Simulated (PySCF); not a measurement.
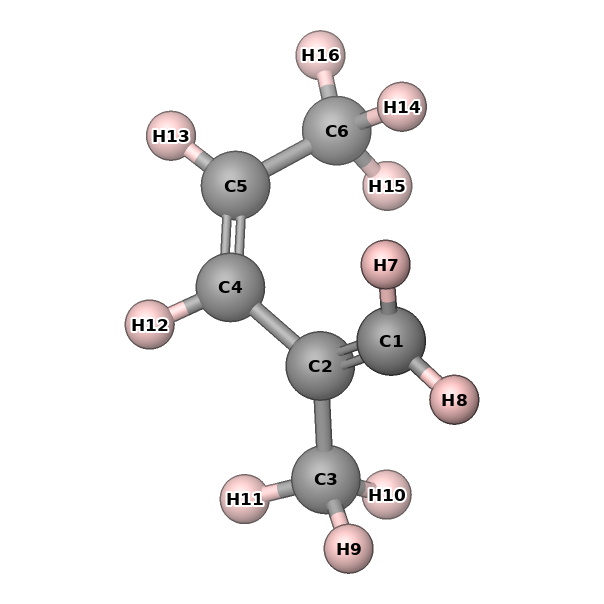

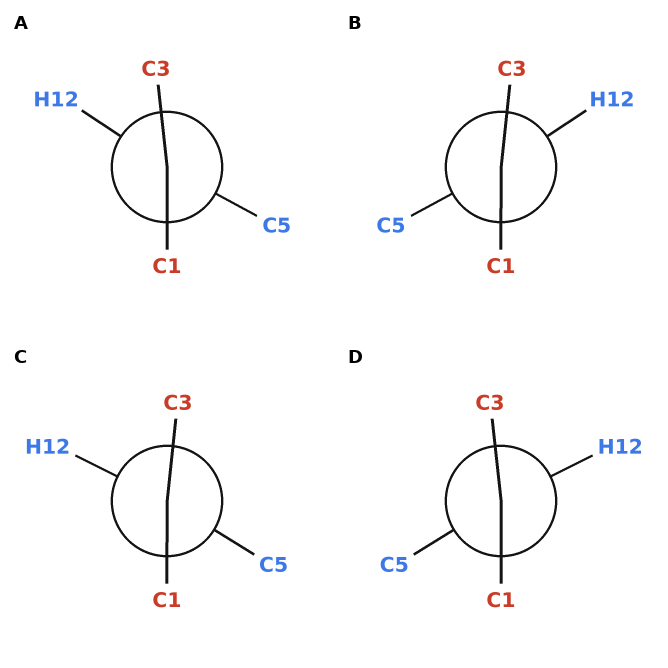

Atoms fade into the background with distance from the viewer. Bonds that would overlap in a projection are set slightly apart. Geometry: a frame of a GFN2-xTB molecular-dynamics simulation, not a minimum.

**Which Newman projection shows the view along C2–C4, with C2 in front?**

B. The torsion angle C3–C2–C4–C5 is −125°, anticlinal.

Time and hardware: the PBE0/pcSseg-1 NMR shielding run behind this (16 atoms in its input) took 39 s (wall time) on one thread (processor not recorded).
